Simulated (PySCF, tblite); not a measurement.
# C2H7BO2: bond homolysis

What do calculations give for the bond homolysis of C2H7BO2 (`CCB(O)O`)?

Programs: tblite 0.8.0 and PySCF 2.14.0, with routines of our own; each step states its level. All values are computed. Atoms count from 0.

### Step 1. The system as given

12 atoms, charge 0, multiplicity 1; geometry from: start built from the parent or by distance geometry.

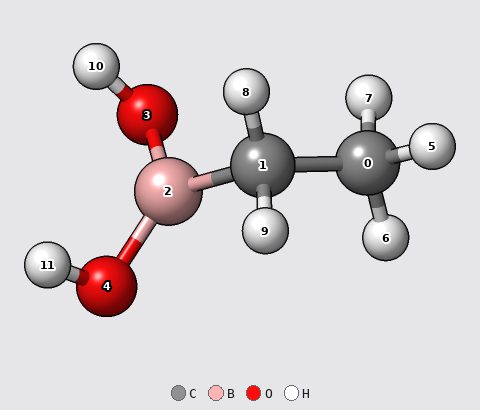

The starting geometry (carbon grey, boron pink, oxygen red, hydrogen white).

### Step 2. Geometry optimisation with GFN2-xTB

Job settings and geometry (Å):

```
{"job": {"kind": "relax", "xc": "GFN2-xTB", "basis": "xTB"}, "charge": 0, "multiplicity": 1}
C     -1.545800    -0.005300     0.435700
C     -0.402200    -0.440200    -0.449500
B      1.008200     0.121900     0.124300
O      1.204400     1.587700     0.165600
O      2.039600    -0.787200     0.572700
H     -2.515900    -0.427100     0.029300
H     -1.432000    -0.350300     1.474600
H     -1.636300     1.117900     0.442500
H     -0.533600    -0.100300    -1.468800
H     -0.354800    -1.561300    -0.429100
H      1.595700     1.803100    -0.698000
H      2.574700    -0.960300    -0.251300
```

Command:

```bash
> OMP_NUM_THREADS=1 python redox_run.py task.json out
```

This one command runs all jobs of the session in turn.

What it wrote:

```text
step      E/eV     max force
  0    -469.12254    2.700
  1    -469.41635    1.713
  2    -469.52506    0.757
  3    -469.55021    0.640
  4    -469.57292    0.341
  5    -469.58347    0.369
  6    -469.60859    0.599
  7    -469.63672    0.778
  8    -469.67340    0.716
  9    -469.71927    0.668
 10    -469.78682    0.900
 11    -469.86468    1.127
 12    -469.77413    2.423
 13    -469.99764    1.152
 14    -470.06523    0.796
 15    -470.14580    1.742
 16    -470.24590    0.871
 17    -470.30894    0.641
 18    -470.38785    1.836
 19    -470.43815    0.401
 20    -470.45752    0.373
 21    -470.52473    1.065
 22    -470.55151    0.339
 23    -470.56767    0.303
 24    -470.57791    0.268
 25    -470.58740    0.258
 26    -470.59220    0.158
 27    -470.59413    0.101
 28    -470.59480    0.065
 29    -470.59539    0.080
 30    -470.59616    0.081
 31    -470.59695    0.082
 32    -470.59767    0.098
 33    -470.59844    0.099
 34    -470.59958    0.092
 35    -470.60128    0.125
 36    -470.60316    0.110
 37    -470.60455    0.076
 38    -470.60543    0.095
 39    -470.60605    0.089
 40    -470.60656    0.059
 41    -470.60692    0.042
 42    -470.60711    0.034
 43    -470.60722    0.033
 44    -470.60733    0.035
 45    -470.60747    0.039
 46    -470.60758    0.029
 47    -470.60764    0.017
 48    -470.60767    0.013
 49    -470.60770    0.014
 50    -470.60773    0.018
 51    -470.60776    0.014
 52    -470.60779    0.015
 53    -470.60781    0.014
 54    -470.60783    0.013
 55    -470.60787    0.014
 56    -470.60790    0.011
 57    -470.60792    0.011
 58    -470.60793    0.013
 59    -470.60795    0.015
 60    -470.60799    0.018
 61    -470.60803    0.019
 62    -470.60809    0.017
 63    -470.60813    0.021
 64    -470.60818    0.019
 65    -470.60822    0.014
 66    -470.60825    0.014
 67    -470.60827    0.013
 68    -470.60828    0.011
 69    -470.60830    0.010
 70    -470.60831    0.010
```

Along the way: (not every step is listed)

```
step  energy from step 0 (eV)  largest force (eV/Å)
   0                   0.0000                2.6998
   1                  -0.2938                1.7132
   2                  -0.4025                0.7572
   3                  -0.4277                0.6402
   4                  -0.4504                0.3414
   5                  -0.4609                0.3691
   6                  -0.4860                0.5993
   7                  -0.5142                0.7776
   8                  -0.5509                0.7157
  13                  -0.8751                1.1516
  18                  -1.2653                1.8364
  23                  -1.4451                0.3033
  28                  -1.4723                0.0647
  33                  -1.4759                0.0994
  38                  -1.4829                0.0949
  43                  -1.4847                0.0332
  48                  -1.4851                0.0135
  53                  -1.4853                0.0145
  58                  -1.4854                0.0129
  63                  -1.4856                0.0208
  65                  -1.4857                0.0136
  66                  -1.4857                0.0139
  67                  -1.4857                0.0126
  68                  -1.4857                0.0114
  69                  -1.4858                0.0100
  70                  -1.4858                0.0098
```

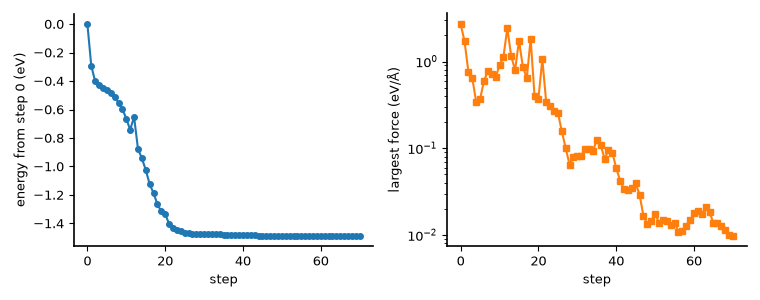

Energy and force, step by step.

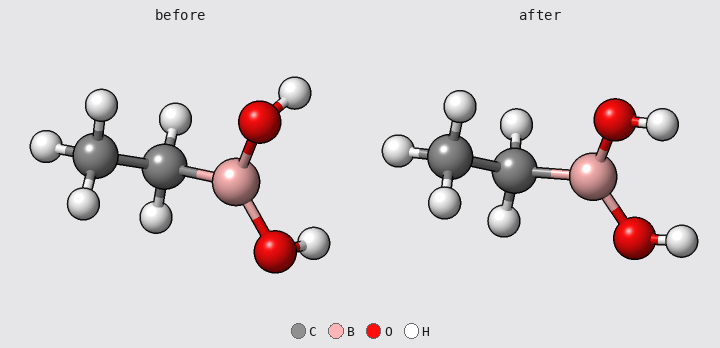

Before and after, at one scale.

Close pairs (by a distance rule), those that changed most:

```
  bond  before (Å)  after (Å)  change (Å)
 B2–O3       1.479      1.356      -0.124
 B2–O4       1.446      1.356      -0.090
 C0–H5       1.133      1.088      -0.045
 C0–H7       1.127      1.086      -0.040
O4–H11       0.998      0.959      -0.039
 C1–H9       1.122      1.090      -0.032
 C1–B2       1.623      1.598      -0.025
 C0–C1       1.510      1.532      +0.022
```

The end geometry stands in the next job.

### Step 3. Infrared spectrum with GFN2-xTB

Job settings and geometry (Å):

```
{"job": {"kind": "ir", "xc": "GFN2-xTB", "basis": "xTB"}, "charge": 0, "multiplicity": 1}
C     -1.573830     0.027819     0.459320
C     -0.505086    -0.537277    -0.481232
B      0.952487     0.053960    -0.198433
O      1.122172     1.398775    -0.217778
O      1.964125    -0.815299     0.044929
H     -2.555062    -0.368626     0.207599
H     -1.350526    -0.234356     1.490731
H     -1.604235     1.110938     0.380170
H     -0.794158    -0.299119    -1.506819
H     -0.490304    -1.624026    -0.398520
H      2.003081     1.732869    -0.042957
H      2.833732    -0.447028     0.210936
```

What it wrote:

```text
mode    cm-1     km/mol
  1     -10.4      1.64
  2     182.7      5.24
  3     202.7      2.24
  4     330.4      5.00
  5     413.1     21.32
  6     528.1     23.85
  7     536.8      7.22
  8     605.6    354.63
  9     736.1     10.47
 10     778.7     18.42
 11     921.6    269.84
 12     962.7     34.71
 13     999.1      3.84
 14    1023.5      7.15
 15    1076.2      3.21
 16    1226.6    163.75
 17    1246.3     86.17
 18    1271.1    362.34
 19    1317.0    102.78
 20    1405.2      0.65
 21    1484.2      1.68
 22    1503.8      1.81
 23    1509.8      3.41
 24    2977.0     35.14
 25    3005.8     30.17
 26    3023.1     57.82
 27    3034.9     50.15
 28    3048.9     37.53
 29    3586.4      2.64
 30    3596.6      1.86
ZPE 254.471  H(298)-E 274.242  G(298)-E 175.492 kJ/mol  S 331.21 J/(mol K)
```

The strongest bands and the atoms that carry them (share of the mass-weighted mode):

```
cm⁻¹  km/mol                                 atoms
 606   354.6  H11 30 %, B2 26 %, H10 20 %, O4 12 %
 922   269.8                    H10 45 %, H11 41 %
1227   163.8                      B2 26 %, H9 21 %
1246    86.2                      B2 37 %, H8 31 %
1271   362.3                      B2 57 %, O3 12 %
1317   102.8    H9 32 %, C1 27 %, B2 16 %, H8 10 %
3023    57.8                               H5 86 %
3035    50.1                               H6 87 %
```

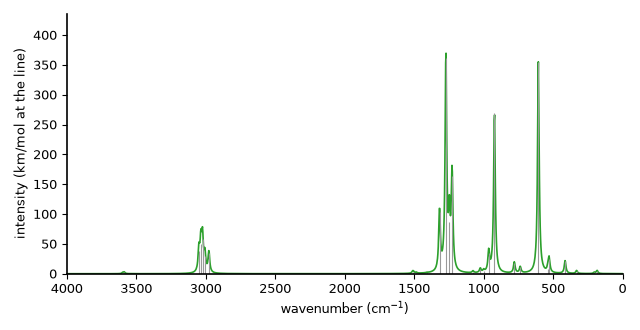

The infrared spectrum from these modes, unscaled. Lines are broadened to a width of 14 cm⁻¹ (Lorentzian).

### Step 4. Optimising the geometry at PBE0-D3(BJ)/def2-SVP

Settings changed since step 3:

```diff
@@ -1,2 +1,2 @@
-{"job": {"kind": "ir", "xc": "GFN2-xTB", "basis": "xTB"}, "charge": 0, "multiplicity": 1}
+{"job": {"xc": "PBE0", "basis": "def2-SVP", "d3": "d3bj", "grid": 1, "kind": "geom"}, "charge": 0, "multiplicity": 1}
 C     -1.573830     0.027819     0.459320
```

What it wrote:

```text
step   0  E = -255.36188281  max force = 0.011726
step   1  E = -255.36335288  max force = 0.002245
step   2  E = -255.36340184  max force = 0.000366
step   3  E = -255.36344618  max force = 0.001315
step   4  E = -255.36333975  max force = 0.009348
step   5  E = -255.36361008  max force = 0.004729
step   6  E = -255.36372764  max force = 0.002924
step   7  E = -255.36396069  max force = 0.002026
step   8  E = -255.36398334  max force = 0.002393
step   9  E = -255.36391902  max force = 0.002609
step  10  E = -255.36405958  max force = 0.000778
step  11  E = -255.36407002  max force = 0.000179
optimisation converged
```

Wall time 44 s (1 thread of Arm Neoverse V1, shared host).

The steps of the relaxation: (the energy doesn't fall at every step)

```
step  energy from step 0 (eV)  largest force component (eV/Å)
   0                   0.0000                          0.6030
   1                  -0.0400                          0.1154
   2                  -0.0413                          0.0188
   3                  -0.0425                          0.0676
   4                  -0.0396                          0.4807
   5                  -0.0470                          0.2432
   6                  -0.0502                          0.1504
   7                  -0.0565                          0.1042
   8                  -0.0572                          0.1231
   9                  -0.0554                          0.1342
  10                  -0.0592                          0.0400
  11                  -0.0595                          0.0092
```

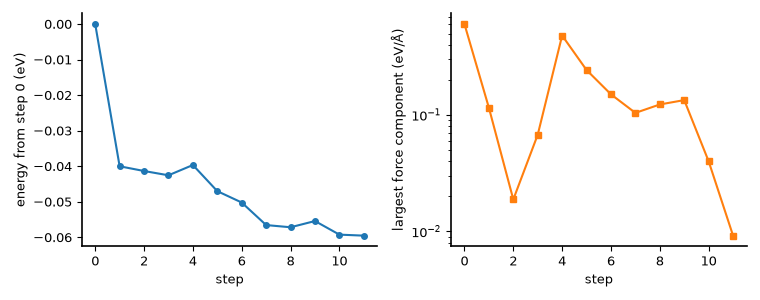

Energy and force, step by step.

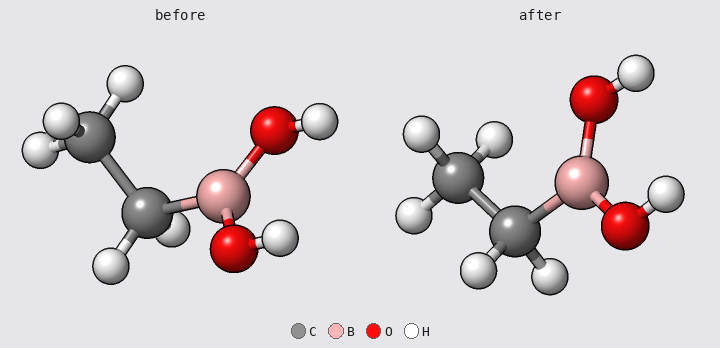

Before and after, at one scale.

Close pairs (by a distance rule), those that changed most:

```
 bond  before (Å)  after (Å)  change (Å)
C1–B2       1.598      1.574      -0.024
C1–H8       1.092      1.106      +0.015
C1–H9       1.090      1.104      +0.014
C0–H7       1.086      1.101      +0.014
C0–H6       1.087      1.101      +0.014
C0–H5       1.088      1.101      +0.013
B2–O4       1.356      1.368      +0.012
B2–O3       1.356      1.366      +0.011
```

The end geometry stands in the next job.

```
                         at the end point                value
  point group (found at 0.08 Å tolerance)                   C1
rotational constants (GHz, main isotopes)  8.705, 3.493, 2.580
                        dipole moment (D)                 2.64
```

### Step 5. Single point (C₂H₇BO₂): M06-2X/def2-TZVP

Geometry: PBE0-D3(BJ)/def2-SVP.

Job settings and geometry (Å):

```
{"job": {"kind": "sp", "xc": "M06-2X", "basis": "def2-TZVP", "grid": 3}, "charge": 0, "multiplicity": 1}
C     -1.632239    -0.268227    -0.139807
C     -0.200447    -0.726987    -0.381437
B      0.925794     0.246001     0.131711
O      0.577727     1.501453     0.543753
O      2.215446    -0.209371     0.132848
H     -2.370046    -0.981363    -0.539459
H     -1.837202    -0.147356     0.935410
H     -1.823893     0.709203    -0.608132
H     -0.019083    -0.881167    -1.461921
H     -0.018540    -1.719109     0.067948
H      1.307216     2.055493     0.836496
H      2.873964     0.421209     0.438295
```

What it wrote:

```text
coarse grid: 43208 points
cycle   1  E = -255.7185670593  dE =  6.308e-01  |g| = 7.898e-01  |ddm| = 2.394e+00
cycle   2  E = -255.7102036771  dE =  8.363e-03  |g| = 8.761e-01  |ddm| = 9.826e-01
cycle   3  E = -255.8370799939  dE = -1.269e-01  |g| = 4.625e-02  |ddm| = 5.085e-01
cycle   4  E = -255.8374555499  dE = -3.756e-04  |g| = 2.272e-02  |ddm| = 4.712e-02
cycle   5  E = -255.8375710746  dE = -1.155e-04  |g| = 5.641e-03  |ddm| = 1.891e-02
cycle   6  E = -255.8375788571  dE = -7.783e-06  |g| = 1.013e-03  |ddm| = 5.605e-03
final grid: 139104 points
cycle   7  E = -255.8383951466  dE = -5.260e-06  |g| = 1.545e-03  |ddm| = 1.366e-02
cycle   8  E = -255.8383950889  dE =  5.767e-08  |g| = 1.779e-03  |ddm| = 2.134e-03
cycle   9  E = -255.8383956261  dE = -5.372e-07  |g| = 1.470e-04  |ddm| = 9.295e-04
cycle  10  E = -255.8383956296  dE = -3.432e-09  |g| = 9.352e-05  |ddm| = 1.720e-04
converged SCF energy = -255.8383956296
```

It took 17 s on 1 thread of Arm Neoverse V1, shared host; peak memory 0.87 GiB.

### Step 6. Relaxing the molecule with GFN2-xTB

This step treats BH2O2 radical, labelled `O[B]O` (the label fixes atoms and charge, not where charge and spin sit).

Job settings and geometry (Å):

```
{"job": {"kind": "relax", "xc": "GFN2-xTB", "basis": "xTB"}, "charge": 0, "multiplicity": 2}
B      0.942000     0.239900     0.126400
O      0.567000     1.510100     0.520700
O      2.232900    -0.217000     0.136000
H      1.304700     2.070100     0.815900
H      2.870700     0.417400     0.449600
```

What it wrote:

```text
step      E/eV     max force
  0    -282.10698    1.319
  1    -282.14538    0.496
  2    -282.15190    0.201
  3    -282.15320    0.146
  4    -282.15454    0.099
  5    -282.15512    0.123
  6    -282.15705    0.225
  7    -282.15906    0.239
  8    -282.16081    0.146
  9    -282.16139    0.044
 10    -282.16148    0.032
 11    -282.16155    0.034
 12    -282.16165    0.038
 13    -282.16171    0.024
 14    -282.16173    0.008
```

Relaxation path:

```
step  energy from step 0 (eV)  largest force (eV/Å)
   0                   0.0000                1.3187
   1                  -0.0384                0.4964
   2                  -0.0449                0.2007
   3                  -0.0462                0.1456
   4                  -0.0476                0.0988
   5                  -0.0481                0.1231
   6                  -0.0501                0.2251
   7                  -0.0521                0.2390
   8                  -0.0538                0.1463
   9                  -0.0544                0.0443
  10                  -0.0545                0.0324
  11                  -0.0546                0.0341
  12                  -0.0547                0.0377
  13                  -0.0547                0.0241
  14                  -0.0547                0.0079
```

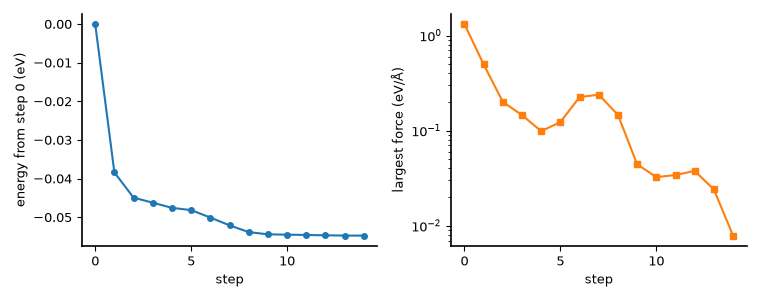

Energy and largest force along the relaxation.

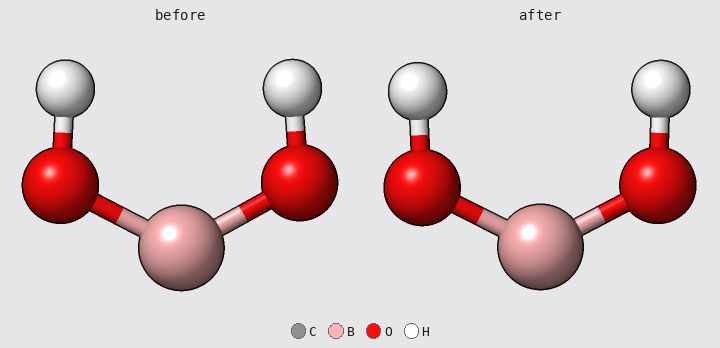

The geometry before (left) and after (right).

Distances of close pairs at the start and the end, largest changes first:

```
 bond  before (Å)  after (Å)  change (Å)
B0–O1       1.382      1.344      -0.038
B0–O2       1.369      1.344      -0.025
O2–H4       0.953      0.968      +0.015
O1–H3       0.972      0.968      -0.004
```

The end geometry stands in the next job.

### Step 7. Harmonic vibrations with GFN2-xTB

Job settings and geometry (Å):

```
{"job": {"kind": "ir", "xc": "GFN2-xTB", "basis": "xTB"}, "charge": 0, "multiplicity": 2}
B      0.954458     0.261032     0.134712
O      0.574175     1.492880     0.514753
O      2.212223    -0.212710     0.137057
H      1.242961     2.119735     0.826223
H      2.933574     0.359553     0.435988
```

What it wrote:

```text
mode    cm-1     km/mol
  1     426.4     17.57
  2     468.5      0.00
  3     577.3    358.17
  4     847.0    358.14
  5     929.6      0.37
  6    1147.1     23.15
  7    1255.9    446.09
  8    3323.9     73.73
  9    3340.7     21.56
ZPE 73.669  H(298)-E 85.827  G(298)-E 9.761 kJ/mol  S 255.13 J/(mol K)
```

Which atoms move in the most intense modes:

```
cm⁻¹  km/mol                               atoms
 426    17.6  B0 24 %, O1 20 %, O2 20 %, H4 18 %
 577   358.2  H3 27 %, H4 26 %, B0 24 %, O1 11 %
 847   358.1                    H4 45 %, H3 44 %
 930     0.4  O1 29 %, O2 29 %, H3 20 %, H4 20 %
1147    23.1  B0 51 %, O1 12 %, O2 12 %, H3 12 %
1256   446.1           B0 70 %, O2 14 %, O1 14 %
3324    73.7                    H3 48 %, H4 46 %
3341    21.6                    H4 48 %, H3 47 %
```

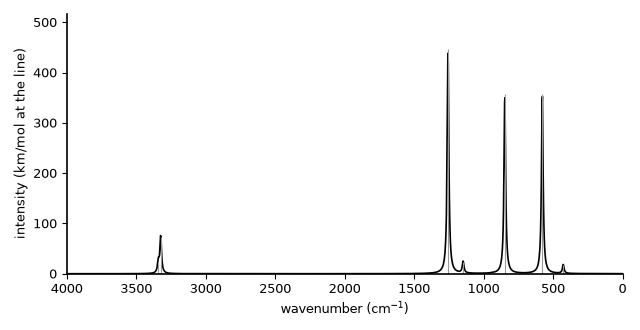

The infrared spectrum from these modes, unscaled. Lines are broadened to a width of 14 cm⁻¹ (Lorentzian).

### Step 8. Geometry optimisation at PBE0-D3(BJ)/def2-SVP

This step treats BH₂O₂ radical, labelled `O[B]O` (the label fixes atoms and charge, not where charge and spin sit).

Job settings and geometry (Å):

```
{"job": {"xc": "PBE0", "basis": "def2-SVP", "d3": "d3bj", "grid": 1, "kind": "geom"}, "charge": 0, "multiplicity": 2}
B      0.954458     0.261032     0.134712
O      0.574175     1.492880     0.514753
O      2.212223    -0.212710     0.137057
H      1.242961     2.119735     0.826223
H      2.933574     0.359553     0.435988
```

What it wrote:

```text
step   0  E = -176.19261593  max force = 0.010195
step   1  E = -176.19084908  max force = 0.009676
step   2  E = -176.19277016  max force = 0.006191
step   3  E = -176.19342269  max force = 0.001735
step   4  E = -176.19345873  max force = 0.000247
step   5  E = -176.19345872  max force = 0.000131
optimisation converged
```

Wall time 6.1 s (1 thread of Arm Neoverse V1, shared host).

Step by step: (the energy doesn't fall at every step)

```
step  energy from step 0 (eV)  largest force component (eV/Å)
   0                   0.0000                          0.5242
   1                   0.0481                          0.4976
   2                  -0.0042                          0.3184
   3                  -0.0220                          0.0892
   4                  -0.0229                          0.0127
   5                  -0.0229                          0.0067
```

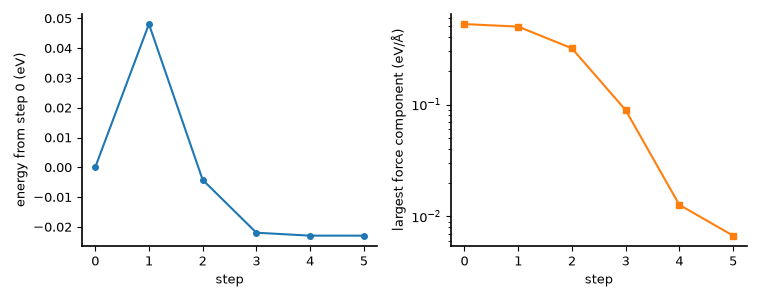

Energy and largest force along the relaxation.

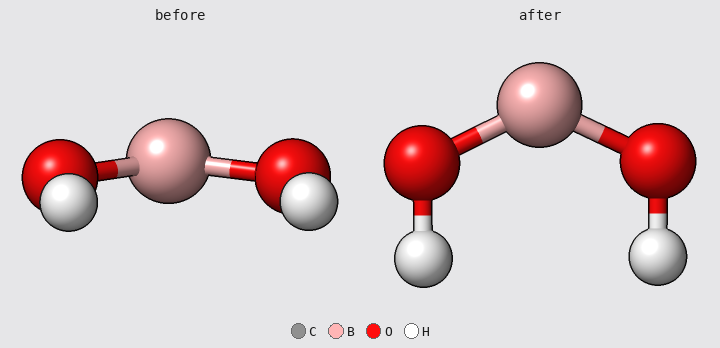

Before and after, at one scale.

Close pairs (by a distance rule), those that changed most:

```
 bond  before (Å)  after (Å)  change (Å)
O1–H3       0.968      0.970      +0.002
O2–H4       0.968      0.970      +0.002
B0–O2       1.344      1.346      +0.002
B0–O1       1.344      1.346      +0.001
```

The next job starts from the end point, and lists it.

```
                         at the end point                  value
  point group (found at 0.08 Å tolerance)                    C2v
rotational constants (GHz, main isotopes)  96.954, 10.128, 9.170
                        dipole moment (D)                   3.40
                                     ⟨S²⟩                  0.752
```

### Step 9. Single point (BH₂O₂ radical): M06-2X/def2-TZVP

Geometry: PBE0-D3(BJ)/def2-SVP.

Job settings and geometry (Å):

```
{"job": {"kind": "sp", "xc": "M06-2X", "basis": "def2-TZVP", "grid": 3}, "charge": 0, "multiplicity": 2}
B      1.323165     0.392006     1.112961
O      0.684852     1.545006     0.841631
O      2.317252    -0.197305     0.423720
H      0.986856     2.005597     0.043179
H      2.605257     0.275021    -0.372944
```

What it wrote:

```text
coarse grid: 20488 points
cycle   1  E = -176.4272141723  dE =  4.334e-01  |g| = 5.249e-01  |ddm| = 1.290e+00
cycle   2  E = -176.4174846825  dE =  9.729e-03  |g| = 5.988e-01  |ddm| = 6.027e-01
cycle   3  E = -176.5340345497  dE = -1.165e-01  |g| = 3.220e-02  |ddm| = 2.780e-01
cycle   4  E = -176.5347524333  dE = -7.179e-04  |g| = 1.107e-02  |ddm| = 4.713e-02
cycle   5  E = -176.5348762608  dE = -1.238e-04  |g| = 3.842e-03  |ddm| = 1.880e-02
cycle   6  E = -176.5348910288  dE = -1.477e-05  |g| = 1.533e-03  |ddm| = 8.786e-03
cycle   7  E = -176.5348929175  dE = -1.889e-06  |g| = 3.686e-04  |ddm| = 2.204e-03
final grid: 61832 points
cycle   8  E = -176.5353253352  dE = -2.504e-06  |g| = 8.551e-04  |ddm| = 6.681e-03
cycle   9  E = -176.5353253630  dE = -2.787e-08  |g| = 9.524e-04  |ddm| = 1.063e-03
cycle  10  E = -176.5353256448  dE = -2.817e-07  |g| = 8.535e-05  |ddm| = 4.234e-04
cycle  11  E = -176.5353256548  dE = -9.992e-09  |g| = 3.502e-05  |ddm| = 1.561e-04
converged SCF energy = -176.5353256548
```

Run time: 6.6 s. Hardware: 1 thread of Arm Neoverse V1, shared host.

(Continued in part 2 of 4.)
